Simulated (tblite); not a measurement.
## Frequency calculation, with input and output: C2H3AlLi (charge +1)

C2H3AlLi, charge +1, computed with GFN2-xTB harmonic vibrations, gas phase (tblite 0.8.0).

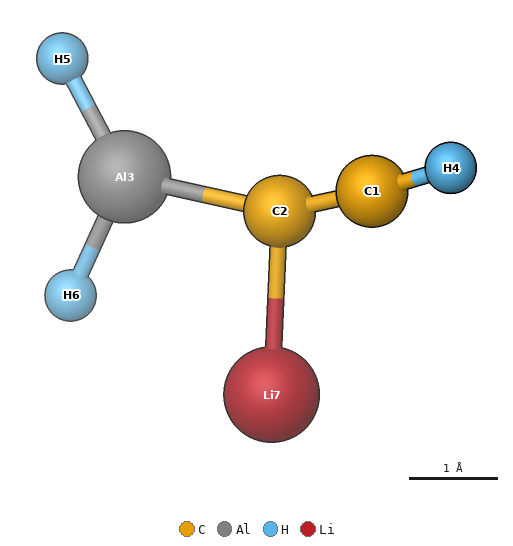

*The structure as given in the input (ball-and-stick view, seen at a tilt; atoms are numbered from 1 in the order of the input). Sticks mark near contacts.*

Bond lengths as drawn: Al–C 2.00 Å, Al–H 1.53 to 1.58 Å, C–C 1.22 Å, C–H 1.06 Å and C–Li 2.13 Å.

## Input
```
{"job": {"kind": "ir", "xc": "GFN2-xTB", "basis": "xTB"}, "charge": 1, "multiplicity": 1}
C      1.896263     0.835177     0.078043
C      0.903694     0.126325     0.006554
Al    -1.041297    -0.333451    -0.040084
H      2.716985     1.508043     0.146236
H     -2.247878     0.606270     0.054989
H     -1.184605    -1.897254    -0.198193
Li     1.558004    -1.886596    -0.197036
```

The first line tells a small driver script what to run in tblite; the rest is the geometry in Å.

Machine: 1 CPU thread, shared host.

Launched with:
```bash
OMP_NUM_THREADS=1 python <driver script> task.json out
```

## The program's output
```
mode    cm-1     km/mol
  1      55.7      3.88
  2      67.2     50.15
  3     132.4      0.94
  4     196.1     53.65
  5     305.2     29.26
  6     419.1    202.23
  7     492.0     44.75
  8     646.8     87.62
  9     706.5     99.22
 10     714.0     38.49
 11     763.1    361.28
 12    1597.7    197.75
 13    1865.6    186.21
 14    2047.0     86.32
 15    3225.3     27.94
ZPE 79.156  H(298)-E 100.221  G(298)-E 1.313 kJ/mol  S 331.74 J/(mol K)
```

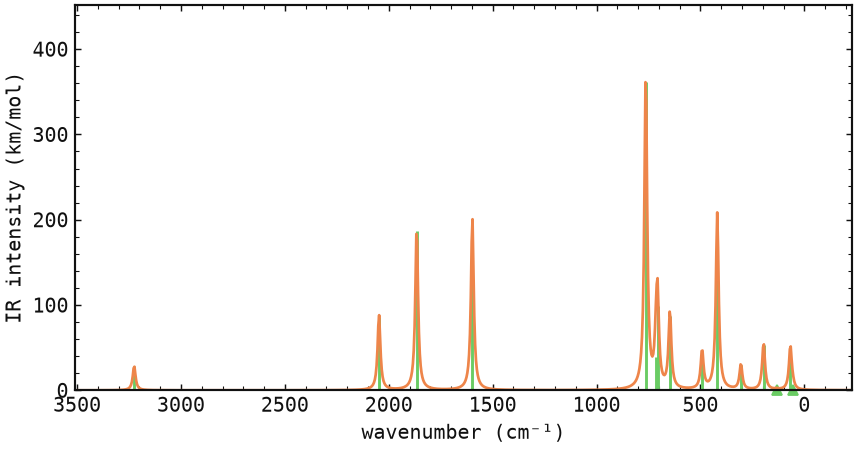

*Harmonic infrared spectrum, unscaled: sticks (degenerate modes added up, dark ones marked on the axis) with a Lorentzian envelope of 16 cm⁻¹ full width, scaled to the tallest stick.*

15 modes from 56 to 3225 cm⁻¹, none imaginary. The strongest line is at 763 cm⁻¹ (361 km/mol). All modes, in cm⁻¹ (km/mol): 56 (3.9), 67 (50), 132 (0.9), 196 (54), 305 (29), 419 (202), 492 (45), 647 (88), 706 (99), 714 (38), 763 (361), 1598 (198), 1866 (186), 2047 (86), 3225 (28).

## Results in brief

| quantity | value |
| --- | --- |
| outcome | converged |
| total energy | −181.6386 eV |
| zero-point energy | 18.9190 kcal/mol |
| peak memory | 0.45 GiB |

Timing: the GFN2-xTB harmonic vibrations run behind this (7 atoms in its input) took 0.15 s of wall time on one thread of Arm Neoverse V1. The machine was shared, so the time is rough.
